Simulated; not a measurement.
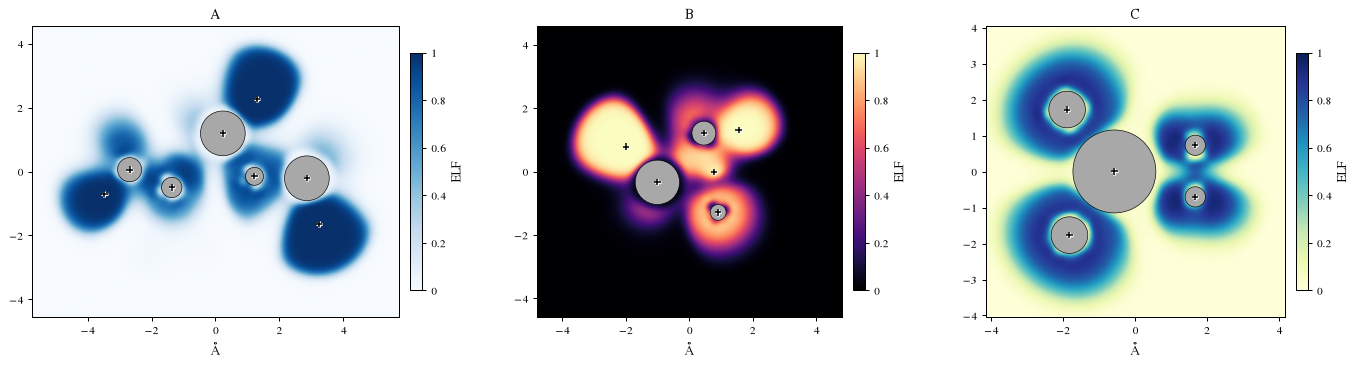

The ELF of 3 systems, each on a plane through atoms (crosses mark nuclei in the plane; grey discs cover the cores).

These are results of an electronic-structure code, RKS PBE0-D4/def2-TZVPP, not measurements.

System 1: Cl4H2O2Ti, the plane of atoms Cl3, Ti1 and O8. The reactant side of a reaction path; geometry: PBE0-D4/def2-TZVP.

```xyz
9

Ti   -0.1039    0.1349   -0.8452
Cl    2.1267   -0.2295   -0.6436
Cl   -0.5361   -1.3954   -2.3149
Cl   -2.2048    0.3621   -0.0166
Cl    0.0133    2.0268   -1.8929
H     1.0425   -1.1716    1.2432
O     0.0988   -0.9213    1.2545
O     0.2371    0.4941    1.4646
H    -0.6735    0.7001    1.7508
```

System 2: C2H7Si···CH4···H2O···F, the plane of atoms H8, C2 and H10. A transition-state structure; geometry: PBE0-D4/def2-TZVP.

```yaml
atoms:
  - { symbol: Si, position_ang: [-0.4717, -0.3933, -0.6692] }
  - { symbol: C, position_ang: [1.2860, 0.7750, -1.0076] }
  - { symbol: C, position_ang: [-1.7378, 0.3629, 0.4577] }
  - { symbol: C, position_ang: [-0.2983, -2.2368, -0.8243] }
  - { symbol: H, position_ang: [-0.8598, 0.0533, -2.0483] }
  - { symbol: H, position_ang: [0.8476, 0.9933, 2.0162] }
  - { symbol: O, position_ang: [0.9194, 1.9573, 2.0926] }
  - { symbol: H, position_ang: [1.1220, 0.0907, 0.0463] }
  - { symbol: F, position_ang: [0.7529, -0.5806, 1.0736] }
  - { symbol: H, position_ang: [2.1945, 1.0792, -0.4693] }
  - { symbol: H, position_ang: [0.7220, 1.6895, -1.1799] }
  - { symbol: H, position_ang: [1.5871, 0.3044, -1.9407] }
  - { symbol: H, position_ang: [-1.4146, 1.3621, 0.7620] }
  - { symbol: H, position_ang: [-1.8545, -0.2353, 1.3621] }
  - { symbol: H, position_ang: [-2.6975, 0.4498, -0.0568] }
  - { symbol: H, position_ang: [-1.1103, -2.6242, -1.4454] }
  - { symbol: H, position_ang: [-0.3105, -2.7210, 0.1515] }
  - { symbol: H, position_ang: [0.6435, -2.4929, -1.3175] }
  - { symbol: H, position_ang: [0.6799, 2.1668, 2.9970] }
```

System 3: H6OSi2···C2H7N, the plane of atoms O9, Si10 and H19. The product side of a reaction path; geometry: PBE0-D4/def2-TZVP.

```yaml
atoms:
  - { symbol: Si, position_ang: [-0.9441, 0.9477, 0.2361] }
  - { symbol: N, position_ang: [1.1932, 0.0244, 0.2620] }
  - { symbol: C, position_ang: [1.4985, -0.6202, -1.0043] }
  - { symbol: C, position_ang: [2.1671, 1.0374, 0.6223] }
  - { symbol: H, position_ang: [-2.3434, 1.5238, 0.1941] }
  - { symbol: H, position_ang: [-0.4632, 1.4311, 1.5599] }
  - { symbol: H, position_ang: [-0.3221, 1.6084, -0.9470] }
  - { symbol: H, position_ang: [1.1261, -0.6758, 0.9916] }
  - { symbol: O, position_ang: [-1.3196, -0.6742, 0.1243] }
  - { symbol: Si, position_ang: [-2.7971, -1.3747, -0.0057] }
  - { symbol: H, position_ang: [2.5107, -1.0427, -1.0287] }
  - { symbol: H, position_ang: [0.7717, -1.4094, -1.1910] }
  - { symbol: H, position_ang: [1.4163, 0.1196, -1.8047] }
  - { symbol: H, position_ang: [2.1181, 1.8491, -0.1086] }
  - { symbol: H, position_ang: [1.9247, 1.4505, 1.6019] }
  - { symbol: H, position_ang: [3.1936, 0.6516, 0.6395] }
  - { symbol: H, position_ang: [-3.5139, -0.9137, -1.2242] }
  - { symbol: H, position_ang: [-3.6416, -1.0920, 1.1850] }
  - { symbol: H, position_ang: [-2.5749, -2.8409, -0.1025] }
```

Match each panel to its system.

Panel A is system 3, H6OSi2···C2H7N: the plane holds Si, N, C, H and O. Si1···N2 (2.33 Å): the ELF peaks at about 0.95 in the valence shell of N, 0.6 Å from its nucleus, and is about 0.60 at the midpoint. Panel B is system 2, C2H7Si···CH4···H2O···F: the plane holds Si, C, H and F. F9···H8 (1.28 Å): the ELF climbs to about 0.85 towards the hydrogen, whose own shell it is. Panel C is system 1, Cl4H2O2Ti: the plane holds Ti, Cl and O. O–O (1.44 Å): the ELF peaks at about 0.75 between the atoms (localised, covalent bonding).

Run times: 3 timed runs behind this (PBE0-D4/def2-TZVPP; inputs of 9 to 19 atoms) needed 2.4 to 2.7 s of wall time each, on one NVIDIA H100 GPU, with 4 threads of AMD EPYC 7R13. Launch command of the longest: `dft run in.yaml --threads 4 --pin off --events-out ev --progress --plain --max-ram 46080MiB --backend cuda --devices 0, --max-vram 37GiB`. The hosts and some GPUs were shared with other jobs. The program was a development build.
